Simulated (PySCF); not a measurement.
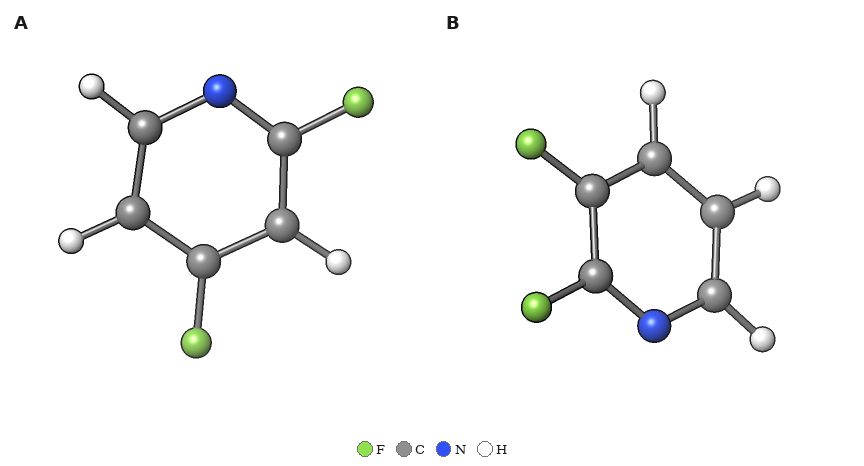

2 stationary structures of one formula. Geometries: PBE0-D3(BJ)/def2-SVP. Electronic energies: PBE0-D3(BJ)/def2-SVP (PySCF 2.14.0), without zero-point energy. No frequency run is at hand to confirm each as a minimum.

How are they related?

Answer. They are constitutional isomers of C5H3F2N: A `Fc1ccnc(F)c1`, B `Fc1cccnc1F`.

Which structure is the most stable?

Answer. A is lowest; B lies 20.8 kJ/mol above it.

Time and hardware: of two timed runs behind this (PBE0-D3(BJ)/def2-SVP geometry optimisation; inputs of 11 atoms), the shorter took 49 s of wall time and the longer 55 s, on one thread (processor not recorded).
